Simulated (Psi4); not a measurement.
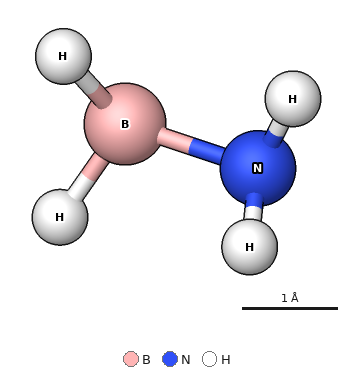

**Figure 1.** The structure (ball-and-stick view, seen at a tilt). Bond lengths as drawn: B–H 1.25 to 1.27 Å, B–N 1.57 Å and H–N 1.02 to 1.03 Å.

**Single-point calculation, with input and output: BNH₄ (charge −1)**

The run: single-point calculation of BNH₄, charge −1, multiplicity 2, SMILES [BH2-]N. Method and program: MP2/STO-3G, UHF (Psi4 1.11).

The geometry comes from this level: GFN2-xTB.

## What the program printed
```
=> Loading Basis Set <=

    Name: STO-3G
    Role: ORBITAL
    Keyword: BASIS

         ---------------------------------------------------------
                                   SCF
                              UHF Reference
                        1 Threads,   1525 MiB Core
         ---------------------------------------------------------

  ==> Geometry <==

    Molecular point group: c1
    Full point group: C1

    Geometry (in Angstrom), charge = -1, multiplicity = 2:

       Center              X                  Y                   Z               Mass
    ------------   -----------------  -----------------  -----------------  -----------------
         B           -0.189937017185    -0.837470396114     0.074740389033    11.009305360000
         N            0.044152982815     0.715779603886    -0.007969610967    14.003074004430
         H            0.839502982815    -1.476170396114     0.467410389033     1.007825032230
         H           -0.588447017185    -1.285040396114    -1.021839610967     1.007825032230
         H            0.515482982815     0.980909603886    -0.882869610967     1.007825032230
         H            0.694822982815     0.983389603886     0.731580389033     1.007825032230

  Running in c1 symmetry.

  Rotational constants: A =      3.78790  B =      0.75427  C =      0.69097 [cm^-1]
  Rotational constants: A = 113558.51675  B =  22612.41237  C =  20714.89688 [MHz]
  Nuclear repulsion =   30.167217759702353

  Charge       = -1
  Multiplicity = 2
  Electrons    = 17
  Nalpha       = 9
  Nbeta        = 8

  ==> Algorithm <==

  SCF Algorithm Type is PK.
  DIIS enabled.
  MOM disabled.
  Fractional occupation disabled.
  Guess Type is SAD.
  Energy threshold   = 1.00e-09
  Density threshold  = 1.00e-08
  Integral threshold = 1.00e-12

  ==> Primary Basis <==

  Basis Set: STO-3G
    Blend: STO-3G
    Number of shells: 10
    Number of basis functions: 14
    Number of Cartesian functions: 14
    Spherical Harmonics?: true
    Max angular momentum: 1

  ==> Integral Setup <==

  Using in-core PK algorithm.
   Calculation information:
      Number of atoms:                   6
      Number of AO shells:              10
      Number of primitives:             30
      Number of atomic orbitals:        14
      Number of basis functions:        14

      Integral cutoff                 1.00e-12
      Number of threads:                 1

  Performing in-core PK
  Using 11130 doubles for integral storage.
  We computed 1539 shell quartets total.
  Whereas there are 1540 unique shell quartets.

  ==> DiskJK: Disk-Based J/K Matrices <==

    J tasked:                  Yes
    K tasked:                  Yes
    wK tasked:                  No
    Memory [MiB]:             1144
    Schwarz Cutoff:          1E-12

  Minimum eigenvalue in the overlap matrix is 2.6691081784E-01.
  Reciprocal condition number of the overlap matrix is 1.2056888726E-01.
    Using symmetric orthogonalization.

  ==> Pre-Iterations <==

  SCF Guess: Superposition of Atomic Densities via on-the-fly atomic UHF (no occupation information).

   -------------------------
    Irrep   Nso     Nmo
   -------------------------
     A         14      14
   -------------------------
    Total      14      14
   -------------------------

  ==> Iterations <==

                        Total Energy        Delta E     RMS |[F,P]|

   @UHF iter SAD:   -78.38552091138533   -7.83855e+01   0.00000e+00
   @UHF iter   1:   -80.16297984143274   -1.77746e+00   1.64786e-02 DIIS/ADIIS
   @UHF iter   2:   -80.20631191721820   -4.33321e-02   3.69203e-03 DIIS/ADIIS
   @UHF iter   3:   -80.20878101145544   -2.46909e-03   1.23141e-03 DIIS/ADIIS
   @UHF iter   4:   -80.20921446611037   -4.33455e-04   4.45519e-04 DIIS/ADIIS
   @UHF iter   5:   -80.20928638846721   -7.19224e-05   2.14217e-04 DIIS/ADIIS
   @UHF iter   6:   -80.20930773859615   -2.13501e-05   4.51779e-05 DIIS
   @UHF iter   7:   -80.20930862114226   -8.82546e-07   1.08602e-05 DIIS
   @UHF iter   8:   -80.20930866573630   -4.45940e-08   3.72570e-06 DIIS
   @UHF iter   9:   -80.20930867131672   -5.58042e-09   1.26502e-06 DIIS
   @UHF iter  10:   -80.20930867202441   -7.07686e-10   2.59226e-07 DIIS
   @UHF iter  11:   -80.20930867205030   -2.58922e-11   7.48337e-08 DIIS
   @UHF iter  12:   -80.20930867205234   -2.04636e-12   2.25430e-08 DIIS
   @UHF iter  13:   -80.20930867205254   -1.98952e-13   5.35250e-09 DIIS
  Energy and wave function converged.

  ==> Post-Iterations <==

   @Spin Contamination Metric:   6.147773475E-03
   @S^2 Expected:                7.500000000E-01
   @S^2 Observed:                7.561477735E-01
   @S   Expected:                5.000000000E-01
   @S   Observed:                5.000000000E-01

    Orbital Energies [Eh]
    ---------------------

    Alpha Occupied:

       1A    -14.956342     2A     -6.935489     3A     -0.762838
       4A     -0.311588     5A     -0.285743     6A     -0.146019
       7A     -0.079178     8A     -0.027585     9A      0.120349

    Alpha Virtual:

      10A      0.911169    11A      0.964896    12A      1.045555
      13A      1.062194    14A      1.096816

    Beta Occupied:

       1A    -14.956969     2A     -6.903532     3A     -0.761841
       4A     -0.281623     5A     -0.258541     6A     -0.133809
       7A     -0.070026     8A     -0.014966

    Beta Virtual:

       9A      0.711486    10A      0.924359    11A      0.980949
      12A      1.078345    13A      1.099829    14A      1.130686

    Final Occupation by Irrep:
              A
    DOCC [     8 ]
    SOCC [     1 ]
    NA   [     9 ]
    NB   [     8 ]

  @UHF Final Energy:   -80.20930867205254

   => Energetics <=

    Nuclear Repulsion Energy =             30.1672177597023534
    One-Electron Energy =                -173.9873134152309149
    Two-Electron Energy =                  63.6107869834760251
    Total Energy =                        -80.2093086720525434

  UHF NO Occupations:
  HONO-2 :    7  A 1.9990350
  HONO-1 :    8  A 1.9988931
  HONO-0 :    9  A 1.0000000
  LUNO+0 :   10  A 0.0011069
  LUNO+1 :   11  A 0.0009650
  LUNO+2 :   12  A 0.0008093
  LUNO+3 :   13  A 0.0001921

Computation Completed

Properties will be evaluated at   0.000000,   0.000000,   0.000000 [a0]

Properties computed using the SCF density matrix

 Multipole Moments:

 ------------------------------------------------------------------------------------
     Multipole            Electronic (a.u.)      Nuclear  (a.u.)        Total (a.u.)
 ------------------------------------------------------------------------------------

 L = 1.  Multiply by 2.5417464519 to convert [e a0] to [Debye]
 Dipole X            :         -1.0941411            1.5509884            0.4568473
 Dipole Y            :          1.0604940            0.0494988            1.1099929
 Dipole Z            :          0.7916974           -0.7328429            0.0588545
 Magnitude           :                                                    1.2017727

 ------------------------------------------------------------------------------------

	total time  =          0 seconds =       0.00 minutes
 MINTS: Wrapper to libmints.

   Calculation information:
      Number of threads:                 1
      Number of atoms:                   6
      Number of AO shells:              10
      Number of SO shells:              10
      Number of primitives:             30
      Number of atomic orbitals:        14
      Number of basis functions:        14

      Number of irreps:                  1
      Integral cutoff                 1.00e-12
      Number of functions per irrep: [  14 ]

 OEINTS: Overlap, kinetic, potential, dipole, and quadrupole integrals
         stored in file 35.

      Computing two-electron integrals...done
      Computed 5390 non-zero two-electron integrals.
        Stored in file 33.

  Module OCC Options:
  ----------------------------------------------------------------------------
  ACTIVE                        => (empty)
  BASIS_RELATIVISTIC            => (empty)
  BENCH                         => (empty)
  CACHELEVEL                    => (empty)
  CCL_ENERGY                    => (empty)
  CC_MAXITER                    => (empty)
  CC_TYPE                       => (empty)
  CEPA_OS_SCALE                 => (empty)
  CEPA_SOS_SCALE                => (empty)
  CEPA_SS_SCALE                 => (empty)
  CEPA_TYPE                     => (empty)
  CI_TYPE                       => (empty)
  CUBEPROP_BASIS_FUNCTIONS      => (empty)
  CUBEPROP_FILEPATH             => (empty)
  CUBEPROP_ISOCONTOUR_THRESHOLD => (empty)
  CUBEPROP_ORBITALS             => (empty)
  CUBEPROP_TASKS                => (empty)
  CUBIC_BASIS_TOLERANCE         => (empty)
  CUBIC_BLOCK_MAX_POINTS        => (empty)
  CUBIC_GRID_OVERAGE            => (empty)
  CUBIC_GRID_SPACING            => (empty)
  CUTOFF                        => (empty)
  DDX                           => (empty)
  DEBUG                         => (empty)
  DERTYPE                       => (empty)
  DF_BASIS_CC                   => (empty)
  DIE_IF_NOT_CONVERGED          => (empty)
  DIIS_MAX_VECS                 => (empty)
  DIIS_MIN_VECS                 => (empty)
  DKH_ORDER                     => (empty)
  DOCC                          => (empty)
  DO_DIIS                       => (empty)
  DO_LEVEL_SHIFT                => (empty)
  DO_SCS                        => (empty)
  DO_SOS                        => (empty)
  E3_SCALE                      => (empty)
  EA_POLES                      => (empty)
  EKT_EA                        => (empty)
  EKT_IP                        => (empty)
  EP_EA_POLES                   => (empty)
  EP_IP_POLES                   => (empty)
  EP_MAXITER                    => (empty)
  EXTERNAL_POTENTIAL_SYMMETRY   => (empty)
  E_CONVERGENCE                 => 1e-09           !
  FREEZE_CORE                   => (empty)
  FREEZE_CORE_POLICY            => (empty)
  FROZEN_DOCC                   => (empty)
  FROZEN_UOCC                   => (empty)
  INTEGRAL_PACKAGE              => (empty)
  IP_POLES                      => (empty)
  LEVEL_SHIFT                   => (empty)
  LITERAL_CFOUR                 => (empty)
  LS_THC_BASIS_TOLERANCE        => (empty)
  LS_THC_DF                     => (empty)
  LS_THC_PRUNING_SCHEME         => (empty)
  LS_THC_RADIAL_POINTS          => (empty)
  LS_THC_SPHERICAL_POINTS       => (empty)
  LS_THC_S_EPSILON              => (empty)
  LS_THC_WEIGHTS_TOLERANCE      => (empty)
  MAT_NUM_COLUMN_PRINT          => (empty)
  MAX_MOGRAD_CONVERGENCE        => (empty)
  MAX_RADIAL_MOMENT             => (empty)
  MBIS_D_CONVERGENCE            => (empty)
  MBIS_MAXITER                  => (empty)
  MBIS_PRUNING_SCHEME           => (empty)
  MBIS_RADIAL_POINTS            => (empty)
  MBIS_SPHERICAL_POINTS         => (empty)
  MOGRAD_DAMPING                => (empty)
  MOLDEN_WITH_VIRTUAL           => (empty)
  MO_MAXITER                    => (empty)
  MO_READ                       => (empty)
  MO_STEP_MAX                   => (empty)
  MO_WRITE                      => (empty)
  MP2_OS_SCALE                  => (empty)
  MP2_SOS_SCALE                 => (empty)
  MP2_SOS_SCALE2                => (empty)
  MP2_SS_SCALE                  => (empty)
  MP2_TYPE                      => CONV            !
  MP_TYPE                       => (empty)
  NAT_ORBS                      => (empty)
  NUM_FROZEN_DOCC               => 2               !
  NUM_FROZEN_UOCC               => (empty)
  NUM_GPUS                      => (empty)
  OCC_ORBS_PRINT                => (empty)
  OEPROP                        => (empty)
  OPT_METHOD                    => (empty)
  ORBITAL_OPTIMIZER_PACKAGE     => (empty)
  ORB_OPT                       => FALSE           !
  ORB_RESP_SOLVER               => (empty)
  ORTH_TYPE                     => (empty)
  OS_SCALE                      => (empty)
  PARENT_SYMMETRY               => (empty)
  PCG_BETA_TYPE                 => (empty)
  PCG_CONVERGENCE               => (empty)
  PCG_MAXITER                   => (empty)
  PCM                           => (empty)
  PE                            => (empty)
  PRINT                         => (empty)
  PRINT_NOONS                   => (empty)
  PROPERTIES                    => (empty)
  PROPERTIES_ORIGIN             => (empty)
  PUREAM                        => TRUE            !
  QC_MODULE                     => (empty)
  RAS1                          => (empty)
  RAS2                          => (empty)
  RAS3                          => (empty)
  RAS4                          => (empty)
  RELATIVISTIC                  => (empty)
  RELAXED                       => (empty)
  REMP_A                        => (empty)
  RESTRICTED_DOCC               => (empty)
  RESTRICTED_UOCC               => (empty)
  RMS_MOGRAD_CONVERGENCE        => (empty)
  R_CONVERGENCE                 => (empty)
  SCF_TYPE                      => PK              !
  SCREENING                     => (empty)
  SCS_TYPE                      => (empty)
  SOCC                          => (empty)
  SOS_TYPE                      => (empty)
  SPIN_SCALE_TYPE               => NONE            !
  SS_SCALE                      => (empty)
  SYMMETRIZE                    => (empty)
  TPDM_ABCD_TYPE                => (empty)
  WFN                           => (empty)
  WFN_TYPE                      => OMP2            !
  WRITER_FILE_LABEL             => (empty)
  ZORA_BASIS_TOLERANCE          => (empty)
  ZORA_NR_DEBUG                 => (empty)
  ZORA_PRUNING_SCHEME           => (empty)
  ZORA_RADIAL_POINTS            => (empty)
  ZORA_SPHERICAL_POINTS         => (empty)

 ==============================================================================
 ==============================================================================
 ==============================================================================

                             MP2

 ==============================================================================
 ==============================================================================
 ==============================================================================

	MO spaces per irreps...

	IRREP   FC   AOCC  BOCC  AVIR    BVIR  FV
	==========================================
	   A     2     7     6     5      6     0
	==========================================

	Computing MP2 energy using SCF MOs (Canonical MP2)...
	==============================================================================
	Nuclear Repulsion Energy (a.u.)    :    30.16721775970235
	SCF Energy (a.u.)                  :   -80.20930867205254
	REF Energy (a.u.)                  :   -80.20930867205254
	Alpha-Alpha Contribution (a.u.)    :    -0.00297852776637
	Alpha-Beta Contribution (a.u.)     :    -0.06900339766509
	Beta-Beta Contribution (a.u.)      :    -0.00328938447604
	Scaled_SS Correlation Energy (a.u.):    -0.00208930408080
	Scaled_OS Correlation Energy (a.u.):    -0.08280407719811
	SCS-MP2 Total Energy (a.u.)        :   -80.29420205333145
	SOS-MP2 Total Energy (a.u.)        :   -80.29901308901717
	SCSN-MP2 Total Energy (a.u.)       :   -80.22034019759920
	SCS-MP2-VDW Total Energy (a.u.)    :   -80.30076697718506
	SOS-PI-MP2 Total Energy (a.u.)     :   -80.30591342878367
	MP2 Correlation Energy (a.u.)      :    -0.07527130990750
	MP2 Total Energy (a.u.)            :   -80.28457998196005
	==============================================================================

	total time  =          0 seconds =       0.00 minutes
```

## Standard output
```
energy: -2184.654698 eV
```

The run was set up as follows.

## Input (run.py)
```python
import numpy as np
from ase.calculators.psi4 import Psi4
from ase import Atoms

a = Atoms(['B', 'N', 'H', 'H', 'H', 'H'], positions=[
    [-0.409200, -0.684370, 0.181230],
    [-0.175110, 0.868880, 0.098520],
    [0.620240, -1.323070, 0.573900],
    [-0.807710, -1.131940, -0.915350],
    [0.296220, 1.134010, -0.776380],
    [0.475560, 1.136490, 0.838070],
])
calc = Psi4(atoms=a, method='mp2', basis='STO-3G', memory='1600MB', num_threads=1, charge=-1, multiplicity=2, label='psi4-calc', reference='uhf')
calc.psi4.set_options({'puream': True, 'e_convergence': 1e-09, 'd_convergence': 1e-08, 'scf_type': 'pk', 'num_frozen_docc': 2, 'mp2_type': 'conv', 'maxiter': 200})
a.calc = calc

print(f'energy: {a.get_potential_energy():.6f} eV')
```

Run as:
```bash
python run.py
```

## Results in brief

| quantity | value |
| --- | --- |
| outcome | converged |
| total energy | −80.284580 hartree |
| SCF energy | −80.209309 hartree |
| MP2 energy | −80.284580 hartree |
| correlation energy | −0.075271 hartree |
| basis functions | 14 |
| ⟨S²⟩ | 0.756 |
| hardware | 1 thread of Intel Xeon (Sapphire Rapids), 64 GiB of memory available, shared host |
| wall time | 1.6 s |
| peak memory | 0.19 GiB |

## Remarks

Also noted for this run: unbound anion.
